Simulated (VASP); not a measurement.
## A VASP study of BaY2 (PBE): structure first, properties next

What structure does BaY2 take at this level, and what are its properties? The steps: rough relaxation of the start cell, full relaxation (PBE), second relaxation, single point with fields (PBE), bands along the symmetry lines (PBE), density of states (PBE), field gradients at the nuclei (PBE), volume scan with PBE, fit for PBE and ionic relaxation at fixed cell (PBE), changed input. The cell is generated by rule, not measured, and may not be a known phase.

Calculated with VASP 6.6.1; PBE; plane waves and PAW (Ba_sv, Y_sv); invented cell.

**1. Starting point**

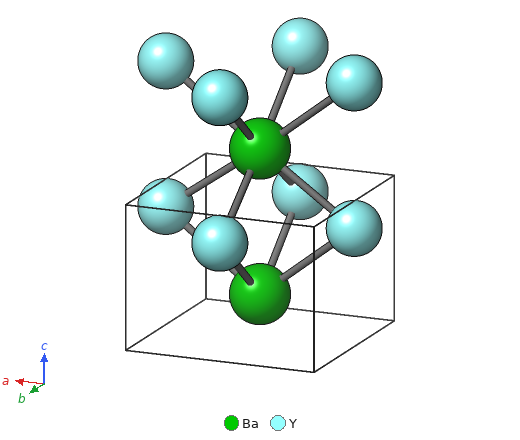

The starting structure, seen from a free direction (barium green, yttrium teal). 1×1×2 cells are drawn. Some periodic images of atoms are drawn too.

**2. Rough relaxation of the start cell**

The start is only an estimate, so a cheap relaxation brings it near a minimum before any careful run. PBE, the usual starting point, adds the gradient of the density.

Input file INCAR:

```
SYSTEM = BaY2
PREC = Normal
ENCUT = 400
EDIFF = 1E-05
NELM = 60
ISMEAR = 1
SIGMA = 0.2
LREAL = .FALSE.
ALGO = Fast
GGA = PE
NBANDS = 22
LORBIT = 11
LWAVE = .FALSE.
LCHARG = .FALSE.
IBRION = 2
NSW = 40
ISIF = 3
EDIFFG = -0.04
```

Input file POSCAR:

```
BaY2
1.0
    5.1316954000      0.0000000000      0.0000000000
    0.0000000000      5.1316954000      0.0000000000
    0.0000000000      0.0000000000      3.7900565000
Ba Y
1 2
Direct
    0.5000000000      0.5000000000      0.2850626000
    0.5000000000      0.0000000000      0.8119872900
    0.0000000000      0.5000000000      0.8119872900
```

Input file KPOINTS:

```
Automatic mesh
0
Gamma
3 3 4
0 0 0
```

Potentials, in the order of the species: Ba_sv and Y_sv (PBE family, release 64).

Command:

```sh
$ mpirun -np 1 vasp_std
```

The log of the run:

```text
[banner, memory and clock lines left out]
running    1 mpi-ranks, on    1 nodes
 distrk:  each k-point on    1 cores,    1 groups
 distr:  one band on    1 cores,    1 groups

 POSCAR found type information on POSCAR BaY
 POSCAR found :  2 types and       3 ions
 LDA part: xc-table for (Slater+PW92), standard interpolation
 POSCAR, INCAR and KPOINTS ok, starting setup
 FFT: planning ... GRIDC
 FFT: planning ... GRID_SOFT
 FFT: planning ... GRID
 WAVECAR not read
 entering main loop
       N       E                     dE             d eps       ncg     rms          rms(c)
DAV:   1     0.173727461939E+03    0.17373E+03   -0.13757E+04   396   0.113E+03
DAV:   2     0.232072331544E+01   -0.17141E+03   -0.16393E+03   474   0.278E+02
DAV:   3    -0.125037395865E+02   -0.14824E+02   -0.14138E+02   744   0.555E+01
DAV:   4    -0.130935891980E+02   -0.58985E+00   -0.58565E+00   560   0.109E+01
DAV:   5    -0.131099669523E+02   -0.16378E-01   -0.16372E-01   588   0.162E+00    0.261E+01
RMM:   6    -0.112101747754E+02    0.18998E+01   -0.40335E+00   448   0.706E+00    0.174E+01
RMM:   7    -0.112312289872E+02   -0.21054E-01   -0.21776E+00   504   0.566E+00    0.774E+00
RMM:   8    -0.112357251886E+02   -0.44962E-02   -0.30116E-01   492   0.243E+00    0.801E-01
RMM:   9    -0.112389664057E+02   -0.32412E-02   -0.69470E-02   554   0.969E-01    0.583E-01
RMM:  10    -0.112389652607E+02    0.11450E-05   -0.22847E-02   510   0.782E-01    0.291E-01
RMM:  11    -0.112396363414E+02   -0.67108E-03   -0.93437E-03   555   0.380E-01    0.186E-01
RMM:  12    -0.112399987946E+02   -0.36245E-03   -0.42817E-03   586   0.219E-01    0.976E-02
RMM:  13    -0.112402299529E+02   -0.23116E-03   -0.25426E-03   536   0.136E-01    0.363E-02
RMM:  14    -0.112403919577E+02   -0.16200E-03   -0.17240E-03   495   0.105E-01    0.424E-02
RMM:  15    -0.112405042905E+02   -0.11233E-03   -0.12245E-03   431   0.810E-02    0.443E-03
RMM:  16    -0.112405956789E+02   -0.91388E-04   -0.97090E-04   348   0.600E-02    0.106E-02
RMM:  17    -0.112406651222E+02   -0.69443E-04   -0.74042E-04   279   0.488E-02    0.163E-02
RMM:  18    -0.112407239903E+02   -0.58868E-04   -0.62664E-04   253   0.419E-02    0.254E-02
RMM:  19    -0.112407692499E+02   -0.45260E-04   -0.48434E-04   243   0.375E-02    0.286E-02
RMM:  20    -0.112408087558E+02   -0.39506E-04   -0.42195E-04   202   0.331E-02    0.318E-02
RMM:  21    -0.112408391834E+02   -0.30428E-04   -0.32686E-04   202   0.305E-02    0.362E-02
RMM:  22    -0.112408674267E+02   -0.28243E-04   -0.29709E-04   232   0.288E-02    0.438E-02
RMM:  23    -0.112408895457E+02   -0.22119E-04   -0.23524E-04   236   0.272E-02    0.489E-02
RMM:  24    -0.112409086707E+02   -0.19125E-04   -0.20958E-04   181   0.233E-02    0.486E-02
RMM:  25    -0.112409233088E+02   -0.14638E-04   -0.16360E-04   178   0.221E-02    0.485E-02
RMM:  26    -0.112409375350E+02   -0.14226E-04   -0.15476E-04   177   0.207E-02    0.505E-02
RMM:  27    -0.112409483701E+02   -0.10835E-04   -0.11951E-04   173   0.193E-02    0.517E-02
RMM:  28    -0.112409583194E+02   -0.99493E-05   -0.11459E-04   199   0.190E-02    0.504E-02
RMM:  29    -0.112409661364E+02   -0.78170E-05   -0.91565E-05   216   0.183E-02
   1 F= -.11240966E+02 E0= -.11243398E+02  d E =-.112410E+02
 curvature:   0.00 expect dE= 0.000E+00 dE for cont linesearch  0.000E+00
 trial: gam= 0.00000 g(F)=  0.949E-04 g(S)=  0.134E+01 ort = 0.000E+00 (trialstep = 0.100E+01)
 search vector abs. value=  0.134E+01
 bond charge predicted
       N       E                     dE             d eps       ncg     rms          rms(c)
DAV:   1    -0.275353496362E+02   -0.16294E+02   -0.30108E+02   526   0.982E+01    0.304E+01
RMM:   2    -0.104494458345E+02    0.17086E+02   -0.42653E+01   460   0.379E+01    0.128E+01
RMM:   3    -0.917661702622E+01    0.12728E+01   -0.45721E+01   469   0.285E+01    0.102E+01
RMM:   4    -0.107641881744E+02   -0.15876E+01   -0.10523E+01   507   0.107E+01    0.568E+00
RMM:   5    -0.114833588648E+02   -0.71917E+00   -0.44936E+00   539   0.521E+00    0.249E+00
RMM:   6    -0.117190476063E+02   -0.23569E+00   -0.11858E+00   559   0.274E+00    0.179E+00
RMM:   7    -0.118958585380E+02   -0.17681E+00   -0.10724E+00   515   0.306E+00    0.765E-01
RMM:   8    -0.119270650472E+02   -0.31207E-01   -0.30722E-01   551   0.161E+00    0.374E-01
RMM:   9    -0.119405271266E+02   -0.13462E-01   -0.13623E-01   594   0.920E-01    0.424E-01
RMM:  10    -0.119470399368E+02   -0.65128E-02   -0.66345E-02   614   0.550E-01    0.566E-01
RMM:  11    -0.119507265623E+02   -0.36866E-02   -0.37940E-02   538   0.495E-01    0.111E+00
RMM:  12    -0.119525342734E+02   -0.18077E-02   -0.21346E-02   534   0.346E-01    0.987E-01
RMM:  13    -0.119538710335E+02   -0.13368E-02   -0.14662E-02   529   0.474E-01    0.359E-01
RMM:  14    -0.119577790646E+02   -0.39080E-02   -0.23345E-02   591   0.945E-01    0.128E+00
RMM:  15    -0.119569617549E+02    0.81731E-03   -0.73487E-03   489   0.312E-01    0.858E-01
RMM:  16    -0.119567965980E+02    0.16516E-03   -0.74559E-03   491   0.335E-01    0.444E-01
RMM:  17    -0.119571403574E+02   -0.34376E-03   -0.52635E-03   495   0.194E-01    0.347E-01
RMM:  18    -0.119574434992E+02   -0.30314E-03   -0.46881E-03   452   0.172E-01    0.197E-01
RMM:  19    -0.119576773861E+02   -0.23389E-03   -0.32322E-03   429   0.148E-01    0.902E-02
RMM:  20    -0.119579817670E+02   -0.30438E-03   -0.32645E-03   367   0.108E-01    0.765E-02
WARNING in EDDRMM: call to ZHEGV failed, returncode =   8  4     17
RMM:  21    -0.119581816792E+02   -0.19991E-03   -0.22561E-03   342   0.952E-02    0.846E-02
RMM:  22    -0.119584003550E+02   -0.21868E-03   -0.23935E-03   317   0.858E-02    0.709E-02
RMM:  23    -0.119585493317E+02   -0.14898E-03   -0.16643E-03   303   0.799E-02    0.642E-02
RMM:  24    -0.119587163956E+02   -0.16706E-03   -0.18402E-03   321   0.768E-02    0.474E-02
RMM:  25    -0.119588293263E+02   -0.11293E-03   -0.12716E-03   303   0.727E-02    0.219E-02
RMM:  26    -0.119589626409E+02   -0.13331E-03   -0.14499E-03   296   0.725E-02    0.558E-03
RMM:  27    -0.119590496950E+02   -0.87054E-04   -0.97907E-04   204   0.601E-02    0.768E-03
RMM:  28    -0.119591519042E+02   -0.10221E-03   -0.11241E-03   202   0.564E-02    0.142E-02
RMM:  29    -0.119592216406E+02   -0.69736E-04   -0.78431E-04   244   0.558E-02    0.291E-02
RMM:  30    -0.119593031821E+02   -0.81541E-04   -0.90206E-04   204   0.510E-02    0.337E-02
RMM:  31    -0.119593577776E+02   -0.54596E-04   -0.62538E-04   208   0.483E-02    0.363E-02
RMM:  32    -0.119594231354E+02   -0.65358E-04   -0.73213E-04   190   0.452E-02    0.353E-02
RMM:  33    -0.119594673869E+02   -0.44251E-04   -0.50947E-04   185   0.433E-02    0.368E-02
RMM:  34    -0.119595209306E+02   -0.53544E-04   -0.59902E-04   175   0.416E-02    0.414E-02
RMM:  35    -0.119595567461E+02   -0.35816E-04   -0.41975E-04   175   0.399E-02    0.431E-02
RMM:  36    -0.119596005736E+02   -0.43827E-04   -0.49976E-04   176   0.384E-02    0.414E-02
RMM:  37    -0.119596303019E+02   -0.29728E-04   -0.35055E-04   174   0.366E-02    0.435E-02
RMM:  38    -0.119596668176E+02   -0.36516E-04   -0.41714E-04   170   0.353E-02    0.440E-02
RMM:  39    -0.119596916919E+02   -0.24874E-04   -0.29586E-04   171   0.340E-02    0.462E-02
RMM:  40    -0.119597223810E+02   -0.30689E-04   -0.35220E-04   166   0.327E-02    0.477E-02
RMM:  41    -0.119597430878E+02   -0.20707E-04   -0.25138E-04   176   0.316E-02    0.482E-02
RMM:  42    -0.119597691118E+02   -0.26024E-04   -0.29961E-04   158   0.304E-02    0.499E-02
RMM:  43    -0.119597872667E+02   -0.18155E-04   -0.21862E-04   162   0.296E-02    0.523E-02
RMM:  44    -0.119598094948E+02   -0.22228E-04   -0.25804E-04   162   0.282E-02    0.535E-02
RMM:  45    -0.119598247596E+02   -0.15265E-04   -0.18352E-04   149   0.271E-02    0.564E-02
RMM:  46    -0.119598442883E+02   -0.19529E-04   -0.22664E-04   167   0.268E-02    0.585E-02
RMM:  47    -0.119598579475E+02   -0.13659E-04   -0.16084E-04   154   0.259E-02    0.632E-02
RMM:  48    -0.119598748372E+02   -0.16890E-04   -0.19724E-04   166   0.253E-02    0.647E-02
RMM:  49    -0.119598862933E+02   -0.11456E-04   -0.14065E-04   149   0.242E-02    0.654E-02
RMM:  50    -0.119599005261E+02   -0.14233E-04   -0.16850E-04   154   0.236E-02    0.661E-02
RMM:  51    -0.119599108073E+02   -0.10281E-04   -0.12627E-04   151   0.231E-02    0.676E-02
RMM:  52    -0.119599228775E+02   -0.12070E-04   -0.14855E-04   150   0.218E-02    0.665E-02
RMM:  53    -0.119599317943E+02   -0.89169E-05   -0.11148E-04   154   0.209E-02    0.677E-02
RMM:  54    -0.119599427810E+02   -0.10987E-04   -0.12981E-04   148   0.202E-02    0.686E-02
RMM:  55    -0.119599504630E+02   -0.76819E-05   -0.96882E-05   145   0.198E-02
   2 F= -.11959950E+02 E0= -.11963966E+02  d E =-.718984E+00
[... from here on, the cycles between the ionic steps are left out ...]
   3 F= -.11985591E+02 E0= -.11989184E+02  d E =-.744625E+00
   4 F= -.11986625E+02 E0= -.11990233E+02  d E =-.745659E+00
   5 F= -.11986531E+02 E0= -.11990127E+02  d E =-.745565E+00
   6 F= -.11989654E+02 E0= -.11993284E+02  d E =-.312319E-02
   7 F= -.11997118E+02 E0= -.12000844E+02  d E =-.105864E-01
[...]
WARNING in EDDRMM: call to ZHEGV failed, returncode =   6  3     13
   8 F= -.12001768E+02 E0= -.12006355E+02  d E =-.152372E-01
   9 F= -.12002234E+02 E0= -.12006523E+02  d E =-.157025E-01
 curvature:  -3.98 expect dE=-0.205E-02 dE for cont linesearch -0.642E-04
 ZBRENT: interpolating
 opt :   9.2456  next Energy=   -12.002282 (dE=-0.158E-01)
 bond charge predicted
       N       E                     dE             d eps       ncg     rms          rms(c)
DAV:   1    -0.120028528380E+02   -0.62540E-03   -0.64751E-02   492   0.163E+00    0.186E-01
RMM:   2    -0.120024377451E+02    0.41509E-03   -0.20959E-03   438   0.296E-01    0.714E-02
RMM:   3    -0.120023003394E+02    0.13741E-03   -0.52931E-04   491   0.130E-01    0.358E-02
RMM:   4    -0.120023039651E+02   -0.36258E-05   -0.12795E-04   484   0.588E-02    0.126E-02
RMM:   5    -0.120023064907E+02   -0.25255E-05   -0.36934E-05   362   0.295E-02
  10 F= -.12002306E+02 E0= -.12006674E+02  d E =-.157754E-01
 curvature:  -3.01 expect dE=-0.158E-02 dE for cont linesearch -0.222E-07
 trial: gam= 0.02448 g(F)=  0.260E-05 g(S)=  0.521E-03 ort =-0.486E-05 (trialstep = 0.269E+01)
 search vector abs. value=  0.525E-03
 reached required accuracy - stopping structural energy minimisation
```

Elapsed: 3 min, on 1 MPI rank of AMD EPYC 7R43, shared host; peak memory 0.12 GiB.

Lines that name or quote the potential files are left out of all logs, and their timing lines are given in words.

OUTCAR, selected parts (step 2):

```text
ion  position               nearest neighbor table
   1  0.500  0.500  0.285-   2 3.13   3 3.13   2 3.13   3 3.13   2 3.25   2 3.25   3 3.25   3 3.25

  LATTYP: Found a simple tetragonal cell.
 ALAT       =     5.1316954000
 C/A-ratio  =     0.7385583525

 Subroutine GETGRP returns: Found  8 space group operations
 (whereof  8 operations were pure point group operations)

The static configuration has the point symmetry C_4v.

 Found      9 irreducible k-points:

   k-points           NKPTS =      9   k-points in BZ     NKDIM =      9   number of bands    NBANDS=     22

   dimension x,y,z NGX =    28 NGY =   28 NGZ =   20
   dimension x,y,z NGXF=    56 NGYF=   56 NGZF=   40

   ENCUT  =  400.0 eV  29.40 Ry    5.42 a.u.   8.37  8.37  6.18*2*pi/ulx,y,z

   NELECT =      32.0000    total number of electrons

 k-points in reciprocal lattice and weights: Automatic mesh
   0.00000000  0.00000000  0.00000000       0.028
   0.33333333  0.00000000  0.00000000       0.111
   0.33333333  0.33333333  0.00000000       0.111
   0.00000000  0.00000000  0.25000000       0.056
   0.33333333  0.00000000  0.25000000       0.222
   0.33333333  0.33333333  0.25000000       0.222
   0.00000000  0.00000000  0.50000000       0.028
   0.33333333  0.00000000  0.50000000       0.111
   0.33333333  0.33333333  0.50000000       0.111

 average (electrostatic) potential at core
       1 -37.9726       2 -39.8886       3 -39.8886

 E-fermi :   1.9507

 k-point     1 :       0.0000    0.0000    0.0000
  band No.  band energies     occupation
    ...
     13      -1.6136      2.00000
     14       0.3938      2.00000
     15       0.4009      2.00000
     16       1.0781      2.00000
     17       1.8746      1.59551
     18       2.6727     -0.00000
     19       2.6727     -0.00000
     20       3.7915     -0.00000
     21       3.7915     -0.00000
     22       3.9468     -0.00000

 k-point     2 :       0.3333    0.0000    0.0000
  band No.  band energies     occupation
    ...
     13      -0.9757      2.00000
     14       0.3747      2.00000
     15       0.7215      2.00000
     16       1.3394      2.00014
     17       1.9379      1.10859
     18       2.7683     -0.00000
     19       2.8953     -0.00000
     20       3.1062     -0.00000
     21       3.3643     -0.00000
     22       3.4225     -0.00000

 k-point     3 :       0.3333    0.3333    0.0000
  band No.  band energies     occupation
    ...
     13      -0.2944      2.00000
     14       0.6493      2.00000
     15       0.9763      2.00000
     16       1.2913      2.00003
     17       1.9345      1.13686
     18       2.1177      0.00322
     19       3.3597     -0.00000
     20       3.5212     -0.00000
     21       3.5790     -0.00000
     22       3.6229     -0.00000

  Total       -0.0992458     -0.0992458     -0.1126439      0.0000000     -0.0000000      0.0000000
  in kB       -1.1720942     -1.1720942     -1.3303264      0.0000000     -0.0000000      0.0000000
  external PRESSURE =      -1.2248383 kB  Pullay stress =       0.0000000 kB

  energy-cutoff  :      400.00
  volume of cell :      135.66
      direct lattice vectors                 reciprocal lattice vectors
     5.821038692  0.000000000 -0.000000000     0.171790646  0.000000000 -0.000000000
     0.000000000  5.821038692  0.000000000     0.000000000  0.171790646  0.000000000
     0.000000000  0.000000000  4.003679195     0.000000000  0.000000000  0.249770262

 POSITION                                       TOTAL-FORCE (eV/Angst)
 -----------------------------------------------------------------------------------
      2.91052      2.91052      1.21554        -0.000000     -0.000000     -0.005991
      2.91052      5.82104      3.21381         0.000000      0.000000      0.002996
      0.00000      2.91052      3.21381         0.000000     -0.000000      0.002996
 -----------------------------------------------------------------------------------
    total drift:                                0.000000     -0.000000      0.002753

  FREE ENERGIE OF THE ION-ELECTRON SYSTEM (eV)
  ---------------------------------------------------
  free  energy   TOTEN  =       -12.0023064907 eV

  energy  without entropy=      -12.0154090484  energy(sigma->0) =      -12.00667401

 reached required accuracy - stopping structural energy minimisation

 total charge
# of ion       s       p       d       f       tot
--------------------------------------------------
    1        2.084   5.471   0.616   0.000   8.170
    2        2.295   6.089   0.832   0.004   9.221
    3        2.295   6.089   0.832   0.004   9.221
--------------------------------------------------
tot          6.674  17.648   2.281   0.009  26.612

[... 3 further parts left out ...]
```

CONTCAR:

```
BaY2
   1.00000000000000
     5.8210386921275674    0.0000000000000000   -0.0000000000000000
     0.0000000000000000    5.8210386921275674    0.0000000000000000
     0.0000000000000000    0.0000000000000000    4.0036791951281891
  Ba              Y
     1     2
Direct
     0.5000000000000000    0.5000000000000000    0.3036064058967008
     0.5000000000000000    1.0000000000000000    0.8027153870516489
     0.0000000000000000    0.5000000000000000    0.8027153870516489
```

The k-mesh is coarse for a metal. Harder data sets than Ba_sv exist (the GW ones), and pressures, volumes and forces can shift noticeably with them. This relaxation is a rough one on cheap settings, only to bring the start near its minimum. After so large a change of volume the plane waves of the start cell no longer fit, so the final stress carries a basis-set error. The run keeps the 8 symmetry operations of its start, so it cannot find a distortion of lower symmetry.

Step by step:

```
step  energy less that of the first step (eV)  largest force (eV/Å)  pressure (GPa)  volume (Å³)
   1                                   0.0000                0.0362            8.43        99.81
   2                                  -0.7190                0.1443            1.02       127.29
   3                                  -0.7446                0.1678           -0.24       137.09
   4                                  -0.7457                0.1635           -0.01       135.22
   5                                  -0.7456                0.1653           -0.11       136.00
   6                                  -0.7487                0.1452           -0.09       135.98
   7                                  -0.7562                0.0891           -0.10       135.88
   8                                  -0.7608                0.0372           -0.12       135.59
   9                                  -0.7613                0.0037           -0.12       135.68
  10                                  -0.7613                0.0060           -0.12       135.66
```

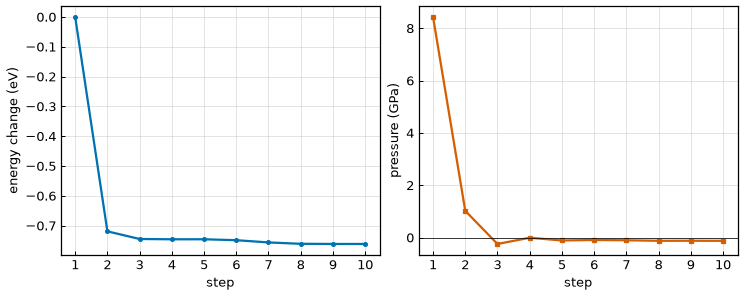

Energy and pressure along the relaxation.

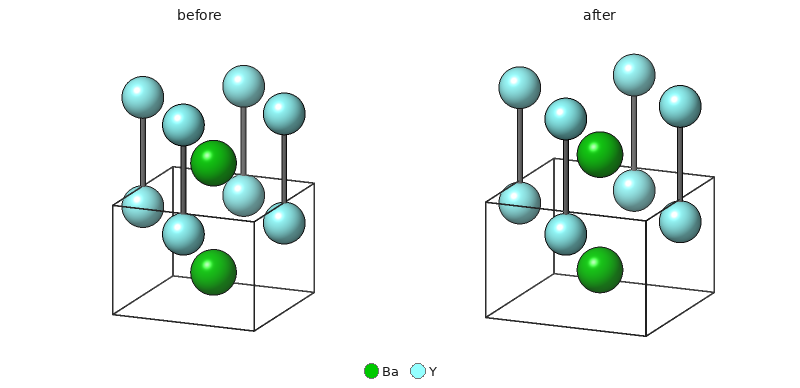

The structure before and after the relaxation, drawn at the same scale.

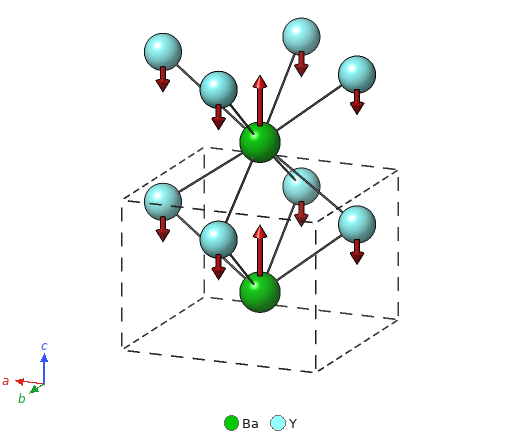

Displacements in the relaxation, exaggerated, measured against the changing cell; the longest in the cell stands for 0.07 Å. 1×1×2 cells are drawn. Some periodic images of atoms are drawn too.

```
     cell as run  before  after   change
           a (Å)   5.132  5.821  +13.4 %
           b (Å)   5.132  5.821  +13.4 %
           c (Å)   3.790  4.004   +5.6 %
volume (Å³/atom)   33.27  45.22  +35.9 %
```

The atoms that moved most (Å, as changes of fractional coordinates times the final cell):

```
atom     dx     dy      dz  length
 Ba1  0.000  0.000   0.074   0.074
  Y2  0.000  0.000  -0.037   0.037
  Y3  0.000  0.000  -0.037   0.037
```

The relaxed structure:

```cif
data_structure
_symmetry_space_group_name_H-M 'P 1'
_symmetry_Int_Tables_number 1
_cell_length_a 5.8210
_cell_length_b 5.8210
_cell_length_c 4.0037
_cell_angle_alpha 90.000
_cell_angle_beta 90.000
_cell_angle_gamma 90.000
_cell_volume 135.66
loop_
_atom_site_label
_atom_site_type_symbol
_atom_site_fract_x
_atom_site_fract_y
_atom_site_fract_z
_atom_site_occupancy
Ba1 Ba 0.50000 0.50000 0.30361 1
Y2 Y 0.50000 0.00000 0.80272 1
Y3 Y 0.00000 0.50000 0.80272 1
```

Numbers from this step:

```
electrons                       : 32
bands                           : 22
irreducible k-points            : 9
symmetry operations             : 8
free energy (TOTEN)             : -12.00 eV
energy at zero smearing         : -12.01 eV
Fermi energy                    : 1.951 eV
pressure                        : -0.1225 GPa
metallic                        : yes
SCF cycles over all ionic steps : 205
```

It ends with a largest force of 0.006 eV/Å and a pressure of -0.12 GPa.

(Continued in part 2 of 5.)

[Lines on the potential files, build, host, timing and source positions are cut from VASP's logs without a mark.]

[Logs are printed without paths, hosts, clocks, repeated set-up lines and the standing remarks that a program may print on its own settings, such as how far it seeks lower states.]

[Hosts, paths, dates, database ids (printed as entryN), source tags and the programs' standing remarks are cut or masked in the printed files.]

[A measured line is paired with the nearest computed mode of its activity, which favours agreement.]

[In band tables of VASP the shares of atoms and orbitals are scaled to a sum of 1 inside the atoms' spheres.]
